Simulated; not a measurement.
# Simulated scanning tunnelling microscopy of two layers of 1T-MnI₂

Constant-current images of two layers of 1T-MnI₂, simulated with PBE-D3(BJ), 18 × 18 k-points in the plane, at a sample bias of −2 V and +2 V. Heights count from the topmost atom.

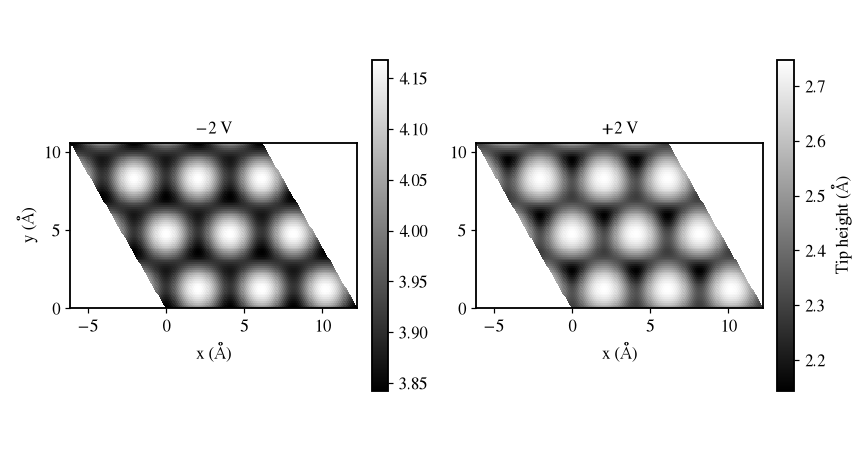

At −2 V, where electrons tunnel out of filled states of the sample, the tip stands highest over an I atom of the outermost layer, and its height varies by 0.33 Å. At +2 V, where electrons tunnel into empty states of the sample, the tip stands highest over an I atom of the outermost layer, and its height varies by 0.61 Å. Both polarities show the maximum at the same kind of site. The images rest on the density of states at the tip's centre (Tersoff–Hamann), without a real tip's shape or forces. The sheet is a model: the run doesn't tell whether it can be made.

The run (SCF and DOS, PBE-D3(BJ), spin-polarised, MnI2, 6 atoms, k-mesh 18×18×1, cutoff 420 eV) took 2.7 min on 4 threads of Arm Neoverse N1, shared host.
